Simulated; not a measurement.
# Wurtzite SiC, size series (300 atoms) under strain

How stiff is wurtzite SiC, size series (300 atoms), and how do its levels respond to strain?

Calculated with an electronic-structure code; Kohn-Sham DFT, PBE, PAW (set soft_2), plane waves.

**1. The structure**

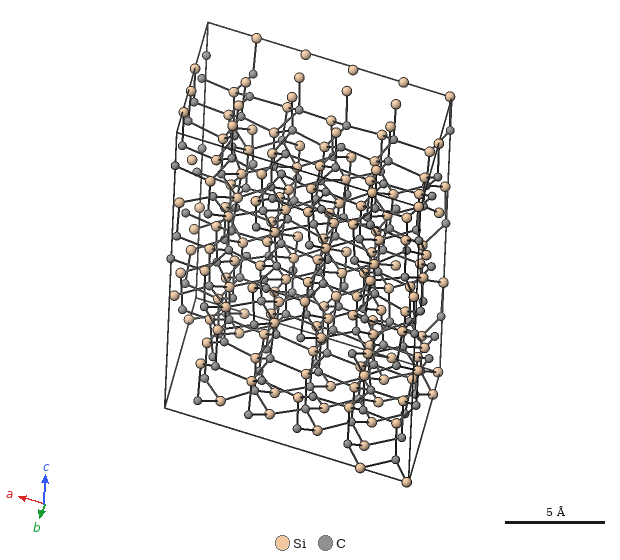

The cell as given, from a free direction (silicon light orange, carbon grey). Bonds to atoms that aren't drawn are left out. Some periodic images of atoms are drawn too.

The cell holds 300 atoms: 150 Si and 150 C. Cell: a = 15.380 Å, b = 15.380 Å, c = 15.144 Å, α = 90.0°, β = 90.0°, γ = 120.0°. It derives from SiC (wurtzite), repeated 5×5×3. Wurtzite SiC (a = 3.076 Å, c = 5.048 Å), 5 x 5 x 3 conventional cells; every coordinate displaced by a Gaussian of 0.08 Å.

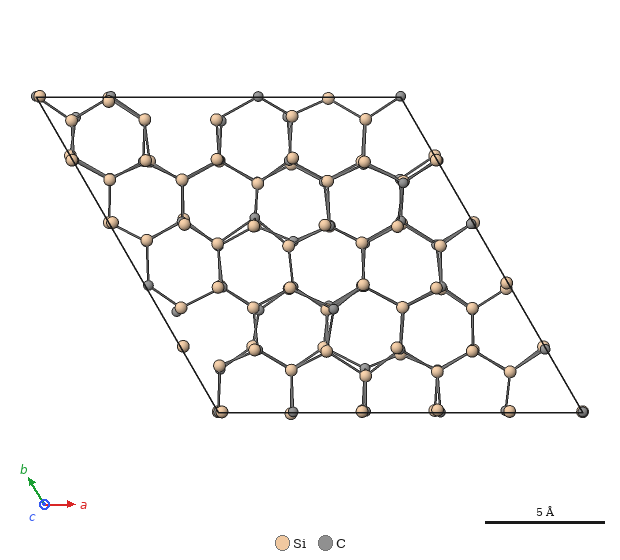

A slice 6 Å thick through the middle of the cell. Bonds to atoms that aren't drawn are left out.

What the set-up can't give: The Brillouin zone is sampled at Γ only.

**2. Single point at the start**

A single point comes first, to see the forces before anything moves.

input.yaml

```yaml
crystal:
  lattice:
    - [15.38, 0.0, 0.0]
    - [-7.69, 13.31947, 0.0]
    - [0.0, 0.0, 15.144]
  atoms:
    - { symbol: Si, position: [0.0072, 0.00252, 0.00136] }
    - { symbol: C, position: [0.06298, 0.13689, 0.04325] }
    - { symbol: Si, position: [0.06554, 0.13664, 0.16935] }
    - { symbol: C, position: [0.00401, 0.00547, 0.20504] }
    - { symbol: Si, position: [0.00079, 0.00345, 0.32823] }
    - { symbol: C, position: [0.0732, 0.13752, 0.37351] }
    - { symbol: Si, position: [0.07697, 0.14874, 0.50103] }
    - { symbol: C, position: [0.00134, 0.00285, 0.54285] }
    - { symbol: Si, position: [0.01074, 0.00269, 0.67354] }
    - { symbol: C, position: [0.07422, 0.1262, 0.70974] }
    - { symbol: Si, position: [0.06617, 0.12833, 0.83558] }
    - { symbol: C, position: [0.00073, 0.99843, 0.87878] }
    - { symbol: Si, position: [0.00195, 0.20921, 0.00422] }
    - { symbol: C, position: [0.06051, 0.33428, 0.03868] }
    - { symbol: Si, position: [0.05747, 0.32962, 0.17323] }
    - { symbol: C, position: [0.00452, 0.2085, 0.21421] }
    - { symbol: Si, position: [0.9964, 0.20915, 0.33338] }
    - { symbol: C, position: [0.04578, 0.32075, 0.37488] }
    - { symbol: Si, position: [0.06324, 0.33251, 0.51172] }
    - { symbol: C, position: [0.99682, 0.20124, 0.53811] }
    - { symbol: Si, position: [0.00859, 0.21061, 0.66254] }
    - { symbol: C, position: [0.06177, 0.31763, 0.71556] }
    - { symbol: Si, position: [0.05923, 0.33247, 0.82503] }
    - { symbol: C, position: [0.99351, 0.20321, 0.87971] }
    - { symbol: Si, position: [0.00088, 0.4026, 0.99281] }
    - { symbol: C, position: [0.07736, 0.5277, 0.04067] }
    - { symbol: Si, position: [0.0534, 0.5261, 0.17281] }
    - { symbol: C, position: [0.00215, 0.40928, 0.21475] }
    - { symbol: Si, position: [0.98626, 0.39369, 0.3341] }
    - { symbol: C, position: [0.07281, 0.54214, 0.3834] }
    - { symbol: Si, position: [0.07642, 0.54682, 0.50995] }
    - { symbol: C, position: [0.00939, 0.40361, 0.54433] }
    [... 262 atom lines left out ...]
    - { symbol: Si, position: [0.86857, 0.9298, 0.50551] }
    - { symbol: C, position: [0.79143, 0.78691, 0.54473] }
    - { symbol: Si, position: [0.79794, 0.79494, 0.66828] }
    - { symbol: C, position: [0.86577, 0.9343, 0.7147] }
    - { symbol: Si, position: [0.86296, 0.92837, 0.83156] }
    - { symbol: C, position: [0.79432, 0.7976, 0.88167] }
kpoints:
  mp_grid: { grid: [1, 1, 1] }
hamiltonian:
  xc: pbe
scf:
  occupations: { method: fixed }
output:
  forces: true
```

Launch:

```sh
$ dft run input.yaml --threads 4 --pin off --max-ram 8192MiB --backend cpu --events-out ev --progress --plain --runs-dir out
```

Numbers of over 12 decimals in the logs are rounded to 6 here.

What it wrote:

```text
Engine: dft, aarch64-unknown-linux-gnu
Pseudopotentials: kind: paw
Pseudopotential: Si, paw, valence charge 4, recommended cutoff 420 eV (normal), Si.paw
Pseudopotential: C, paw, valence charge 4, recommended cutoff 420 eV (normal), C.paw
Functional definition: PBE
  parameter kappa = 0.804
  parameter beta = 0.066725
  exchange = pbe_x(kappa = kappa, mu = beta*pi^2/3)
  correlation = pbe_c(beta = beta)
Crystal: 300 atoms, lattice volume = 3102.301 Å³
Basis set: ecut = 420 eV, 60603 PW (Γ), exchange–correlation on 216×216×216 points (8 copies of the dense FFT grid, shifted against one another)
Bands: 900, of which v1, the nominal top of the filled ones, is band 600 counted from 1 (599 counted from 0)
Symmetry: 1 space group operations
Space group: P1 (ITA 1), of the structure as read, at distance tolerance 1.5e-4 Å
k-points: 1
Non-local potential: Si, projectors of the file, l = 0: 2, l = 1: 2, l = 2: 2
Non-local potential: C, projectors of the file, l = 0: 2, l = 1: 2, l = 2: 1
PAW form: soft (Blöchl's): semilocal exchange-correlation on the pseudo side does not see the compensation charge
PAW one-centre angular grid: Si, 110 points (default); XC on 64 Gauss nodes
PAW one-centre angular grid: C, 110 points (default); XC on 64 Gauss nodes
Initial density: superposition of atomic densities (neutral atoms: chi_scale 0, normalization atom), corrected by the library's trained network
Initial wavefunctions: pseudopotential atomic-orbital guess
Functional: x = pbe(κ = 0.804, μ = 0.219515), c = pbe(β = 0.066725)
SCF iter   1: F=—  HF=-132991.722379 eV  |F-HF|=—  |Δ(HF+E_count)|=         —  Δρ=2.88e-3  dr2=4.53e-1  ethr=1.77e-3  ⟨swp⟩=5.0  Hψ=3049  notcnv=0  defer=297
preconditioner: auto → Resta (q_TF=auto, 2.329 Å⁻¹)  ε∞=4.8  [insulator: Δε(μ)=1.909 eV  Ē_g=11.796 eV  n_scr=658 (ndim 8)  ℏωp=23.1 eV  f_vac=0.000  ε∞_Penn≈4.8]
SCF iter   2: F=—  HF=-132991.672891 eV  |F-HF|=—  |Δ(HF+E_count)|=   4.95e-2  Δρ=1.52e-3  dr2=7.43e-2  ethr=3.78e-5  ⟨swp⟩=2.0  Hψ=1229  notcnv=0  defer=298
SCF iter   3: F=—  HF=-132991.674447 eV  |F-HF|=—  |Δ(HF+E_count)|=   1.56e-3  Δρ=4.40e-4  dr2=5.87e-3  ethr=6.19e-6  ⟨swp⟩=3.0  Hψ=1052  notcnv=0  defer=190
automatic band count: iteration 3 solves 792 bands in place of 900: the levels show a gap, and the empty bands left out lie too high to hold charge; the band table lists the bands solved (type scf.n_extra_bands for more)
SCF iter   4: F=—  HF=-132991.674821 eV  |F-HF|=—  |Δ(HF+E_count)|=   3.74e-4  Δρ=1.19e-4  dr2=4.03e-4  ethr=4.89e-7  ⟨swp⟩=2.0  Hψ=1171  notcnv=0  defer=190
SCF iter   5: F=—  HF=-132991.674930 eV  |F-HF|=—  |Δ(HF+E_count)|=   1.09e-4  Δρ=3.21e-5  dr2=2.78e-5  ethr=3.36e-8  ⟨swp⟩=2.0  Hψ=1204  notcnv=0  defer=190
SCF iter   6: F=—  HF=-132991.676970 eV  |F-HF|=—  |Δ(HF+E_count)|=   2.04e-3  Δρ=1.11e-5  dr2=4.50e-6  ethr=2.32e-9  ⟨swp⟩=2.0  Hψ=1392  notcnv=0  defer=190
SCF iter   7: F=—  HF=-132991.676971 eV  |F-HF|=—  |Δ(HF+E_count)|=   4.40e-7  Δρ=3.30e-6  dr2=3.39e-7  ethr=3.75e-10  ⟨swp⟩=2.0  Hψ=1151  notcnv=0  defer=190
SCF iter   8: F=-132991.676971 eV  HF=-132991.676971 eV  |F-HF|=8.44e-10  |Δ(HF+E_count)|=   1.52e-7  Δρ=7.76e-7  dr2=2.30e-8  ethr=8.33e-12  ⟨swp⟩=4.0  Hψ=2141  notcnv=0
SCF 1 converged in 8 iterations: F = -132991.676971 eV  dr2 = 2.30e-8
  greatest PAW one-centre occupation: 0.694 electrons in one spin orbital (limit 2), on the C atom at site 237 (counted from 0), in its partial waves of l = 0
SCF converged after 8 iterations
Free energy (F): -132991.676971 eV
Harris-Foulkes:  -132991.676971 eV  (|F-HF|=8.44e-10)
Internal energy: -132991.676971 eV  (E = F + TS)
E sigma→0 (E₀):  -132991.676971 eV
Fermi energy:    9.941431 eV
--- Per-component energies (eV) ---
  E_band       = 4284.504931
  E_kinetic    = 20484.049472
  E_local      = -16370.129862  (includes V_loc(G=0)·N_el)
  E_nonlocal   = 7848.747319
  E_hartree    = 5078.577046
  E_xc         = -15856.948397
  E_vxc        = -16443.382924  (∫ρ·V_xc dr)
  E_paw        = -91823.374335  (= ΣΔE_a)
  E_vpaw       = -1391.933334  (= ΣTr[D̂ρ^β])
  E_aug_tail   = 0.002063  (compensation charges beyond the density's cutoff)
  E_ewald      = -42352.600277
  E_smearing   = -0.000000  (= −TS)
  E_closure    = -0.000000  (closes the sum)
  Σ components = -132991.676971   (vs F -132991.676971, Δ=0.00e0)
--- Forces (eV/Å), atoms counted from 1 ---
  atom   1  Si    -1.14931942    -0.77553913     0.63617736
  atom   2  C      1.77320066     0.36006160     0.06898666
  atom   3  Si    -0.64751851    -0.30330749    -1.11454491
  atom   4  C     -0.46398789    -1.06545285     1.01637759
  atom   5  Si     0.84563453    -0.03060966     2.17047246
  atom   6  C     -2.70039458     0.14642429     1.06614433
  atom   7  Si     0.11541761    -3.54392095    -0.53779202
  atom   8  C      0.18997857     0.25042352     0.62376357
  atom   9  Si    -6.32318271     0.11169327    -3.52460065
  atom  10  C     -3.52461228     2.85705700     1.07864134
  atom  11  Si    -0.80885030     2.04051818     0.46891773
  atom  12  C     -0.04847566    -0.30513121    -1.27188196
  atom  13  Si    -0.36778366    -3.14925966    -1.87965358
  atom  14  C      1.54033354     1.31796955     2.26745583
[...]
atom 299  Si     0.12805780     2.04547072     2.38218061
  atom 300  C      1.58216333     1.68943283    -1.77161851
  max |Σ_I F_I| component: 4.59e-5 eV/Å
```

The job ended after 69 s (4 threads of Arm Neoverse V2, shared host; peak memory 5.2 GiB; 4.5 min of CPU time).

Reading the cycles: dr2 is the Hartree energy of the density residual (eV), the measure of convergence; HF is the Harris–Foulkes estimate of the energy, which meets the free energy F at convergence.

The program notes that it cut back its work space to fit the memory limit.

The r.m.s. force at the start is 2.8 eV/Å.

**3. Cell and atoms relaxed**

The cell is relaxed with the atoms, since the starting lattice needn't suit this functional.

input.yaml

```yaml
crystal:
  lattice:
    - [15.38, 0.0, 0.0]
    - [-7.69, 13.31947, 0.0]
    - [0.0, 0.0, 15.144]
  atoms:
    [... the 300 atom lines of step 2 ...]
kpoints:
  mp_grid: { grid: [1, 1, 1] }
hamiltonian:
  xc: pbe
scf:
  occupations: { method: fixed }
output:
  forces: true
relax:
  f_tol: 0.05
  max_steps: 150
  cell: {}
```

What it wrote:

```text
[...]
Crystal: 300 atoms, lattice volume = 3102.301 Å³
Basis set: ecut = 420 eV, 60603 PW (Γ), exchange–correlation on 216×216×216 points (8 copies of the dense FFT grid, shifted against one another)
Bands: 900, of which v1, the nominal top of the filled ones, is band 600 counted from 1 (599 counted from 0)
Symmetry: 1 space group operations
[...]
k-points: 1
[...]
SCF iter   1: F=—  HF=-132991.722377 eV  |F-HF|=—  |Δ(HF+E_count)|=         —  Δρ=2.88e-3  dr2=4.53e-1  ethr=1.77e-3  ⟨swp⟩=5.0  Hψ=3049  notcnv=0  defer=297
[...]
SCF iter   8: F=-132991.676971 eV  HF=-132991.676971 eV  |F-HF|=9.02e-10  |Δ(HF+E_count)|=   1.52e-7  Δρ=7.76e-7  dr2=2.29e-8  ethr=8.33e-12  ⟨swp⟩=4.0  Hψ=2161  notcnv=0
SCF 1 converged in 8 iterations: F = -132991.676971 eV  dr2 = 2.29e-8
[...]
relax step   1: F+E_penalty+E_count = -132991.67697082 eV  Δ(F+E_penalty+E_count) = +0.000e0 eV  max|allowed force component| = 2.255e1 eV/Å  Δτ_max = 0.0000 Å  P = +10.008 GPa  Ω = 3102.301 Å³  (8 SCF iters, dr2 threshold 1.00e-7 eV, accepted)
[...]
relax step   2: F+E_penalty+E_count = -133047.56444331 eV  Δ(F+E_penalty+E_count) = -5.589e1 eV  max|allowed force component| = 1.047e1 eV/Å  Δτ_max = 0.1994 Å  P = +4.024 GPa  Ω = 3126.063 Å³  energy of the carried Pulay correction = -4.063e-2 eV  (7 SCF iters, dr2 threshold 3.00e-5 eV, accepted)
[...]
relax step   3: F+E_penalty+E_count = -133069.90269529 eV  Δ(F+E_penalty+E_count) = -2.234e1 eV  max|allowed force component| = 1.795e-1 eV/Å  Δτ_max = 0.1910 Å  P = +0.092 GPa  Ω = 3149.014 Å³  energy of the carried Pulay correction = -7.958e-2 eV  (6 SCF iters, dr2 threshold 3.00e-5 eV, accepted)
[...]
relax step   4: F+E_penalty+E_count = -133069.91219707 eV  Δ(F+E_penalty+E_count) = -9.502e-3 eV  max|allowed force component| = 9.019e-3 eV/Å  Δτ_max = 0.0098 Å  P = -0.009 GPa  Ω = 3150.457 Å³  energy of the carried Pulay correction = -8.202e-2 eV  (5 SCF iters, dr2 threshold 2.01e-6 eV, accepted)
relax step   5: F+E_penalty+E_count = -133070.00995007 eV  Δ(F+E_penalty+E_count) = -9.775e-2 eV  max|allowed force component| = 8.906e-3 eV/Å  Δτ_max = 0.0000 Å  P = +0.056 GPa  Ω = 3150.457 Å³  stress off target by 6.66e-2 GPa  SCF on the basis re-selected at this cell (its energy is not comparable with the rows above)  (5 SCF iters)
[...]
relax step   6: F+E_penalty+E_count = -133070.00864207 eV  Δ(F+E_penalty+E_count) = +1.308e-3 eV  max|allowed force component| = 4.150e-4 eV/Å  Δτ_max = 0.0004 Å  P = -0.001 GPa  Ω = 3151.287 Å³  energy of the carried Pulay correction = -1.481e-3 eV  (5 SCF iters, dr2 threshold 1.11e-8 eV, accepted)
[...]
relax step   7: F+E_penalty+E_count = -133070.01470508 eV  Δ(F+E_penalty+E_count) = -6.063e-3 eV  max|allowed force component| = 3.610e-4 eV/Å  Δτ_max = 0.0000 Å  P = +0.001 GPa  Ω = 3151.287 Å³  stress off target by 5.69e-3 GPa  SCF on the basis re-selected at this cell (its energy is not comparable with the rows above)  (4 SCF iters)
[...]
SCF converged after 4 iterations
Free energy (F): -133070.014705 eV
[...]
Internal energy: -133070.014705 eV  (E = F + TS)
E sigma→0 (E₀):  -133070.014705 eV
Fermi energy:    9.442934 eV
[...]
Σ components = -133070.014705   (vs F -133070.014705, Δ=0.00e0)
--- Forces (eV/Å), atoms counted from 1 ---
  atom   1  Si    -0.00001207    -0.00004378    -0.00013162
  atom   2  C     -0.00001231    -0.00002491     0.00013653
  atom   3  Si    -0.00004498     0.00001660    -0.00011731
  atom   4  C     -0.00004427    -0.00000193     0.00001916
[...]
atom 300  C     -0.00000032     0.00000865     0.00009094
  max |Σ_I F_I| component: 4.04e-5 eV/Å
--- Stress (GPa, compression-positive) ---
       -0.002012      -0.000031      -0.000002
       -0.000031      -0.002059      -0.000012
       -0.000002      -0.000012       0.005690
  P = ⅓ Tr σ = 0.0005 GPa (0.005 kbar)
--- Relaxed structure (5 steps of the walk, 5 accepted, 2 SCFs on fresh bases) ---
  F+E_penalty+E_count = -133070.01470508 eV   max|allowed force component| = 3.610e-4 eV/Å   (the final SCF, on the basis selected at the relaxed cell)
  cell:  # Å, volume = 3151.2865 Å³
    - [15.463964, -2.9431489084584085e-7, 8.198513635018172e-7]
    - [-7.731982, 13.392184, 4.4510396042176005e-7]
    - [8.07271069497498e-7, 9.721534641440608e-7, 15.216531]
  atoms:
    - { symbol: Si, position: [-0.000555446, -0.00018461, 0.000380192] }
    - { symbol: C, position: [0.066111, 0.133149, 0.041690] }
    - { symbol: Si, position: [0.066111, 0.133148, 0.167047] }
    - { symbol: C, position: [-0.000555589, -0.000185042, 0.208356] }
[...]
- { symbol: C, position: [0.799444, 0.799815, 0.875023] }
```

Elapsed: 7.3 min, on 4 threads; peak memory 5.2 GiB; 29 min of CPU time.

The relaxation converged after 5 steps, with a largest force component of 3.6e-4 eV/Å.

(Part 1 of 3 ends here.)

[Logs are printed without paths, hosts, clocks, repeated set-up lines and the standing remarks that a program may print on its own settings, such as how far it seeks lower states.]

[Hosts, paths, dates, database ids (printed as entryN), source tags and the programs' standing remarks are cut or masked in the printed files.]
